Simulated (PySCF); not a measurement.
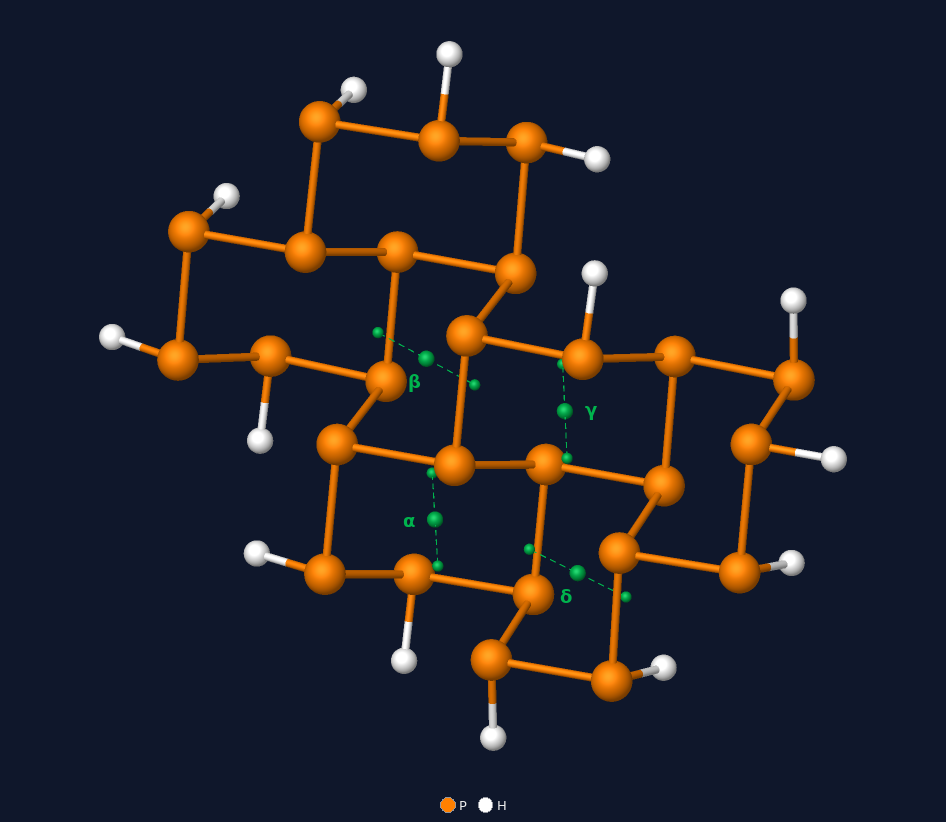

The small points mark where nucleus-independent chemical shifts (NICS) were computed: at the centre of each lettered ring and 1 Å above and below it. The computed structure is the end point of a GFN2-xTB optimisation. No frequency run is at hand to confirm it as a minimum. Level of theory: GIAO KT3/pcSseg-1 NMR shielding, non-relativistic, gas phase (PySCF 2.14.0).

Give NICS(0), NICS(1) and the out-of-plane component NICS(1)zz for each ring (means of the two sides).

| ring | members | NICS(0) | NICS(1) | NICS(1)zz |
| --- | --- | --- | --- | --- |
| α | P6 | −2.0 | −1.7 | 1.9 |
| β | P6 | 0.0 | 0.3 | 2.6 |
| γ | P6 | −1.4 | −1.0 | 1.9 |
| δ | P6 | −3.1 | −2.5 | 3.4 |

Values in ppm.

What do the values say about the ring currents?

Answer. Ring α: weak, as in a non-aromatic ring. Ring β: weak, as in a non-aromatic ring. Ring γ: weak, as in a non-aromatic ring. Ring δ: weak, as in a non-aromatic ring. NICS is one index among several.

The geometry is semi-empirical. Around P such bond lengths and angles can be off by a tenth of an ångström or more and by several degrees, and values that hang on the shape move with them.

The KT3/pcSseg-1 NMR shielding run behind this (40 atoms in its input) took 32 s on 8 threads of Intel Xeon Platinum 8375C, with a peak memory of 2.8 GiB. The host was shared with other jobs, which can slow a run.
